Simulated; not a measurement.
# A field across six layers of honeycomb ZnO

Six layers of honeycomb ZnO in a weak electric field along the normal (PBE-D3(BJ) in the unnamed code), with the atoms held in place. The curve is the change of the local field over that of the applied one, averaged over planes and then over 2.8 Å along z; ticks mark the 6 atomic layers.

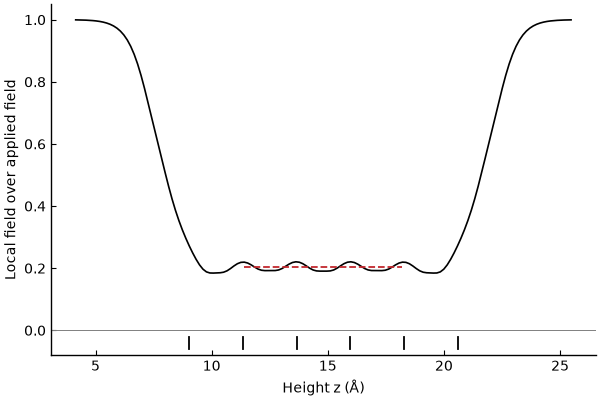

At the edges of the plot the field comes close to the applied one. In the middle it averages 0.20 of the applied field (dashed), whose inverse, about 4.9, is a rough figure for the permittivity of the interior across the layers, from the electrons alone since the atoms are held. Whether such a sheet can be made isn't tested here.

Unless a measurement is named, the values are calculated.

Wall times in the study that this comes from, which may hold more runs than are used here (unnamed code, PBE-D3(BJ), ZnO, 12 atoms, k-mesh 18×18×1, cutoff 420 eV), all on 4 threads of Arm Neoverse V2, shared host:

| run | runs | wall time |
| --- | --- | --- |
| SCF, bands and DOS | 1 | 42 s |
| SCF and bands | 4 | 47 to 53 s each |
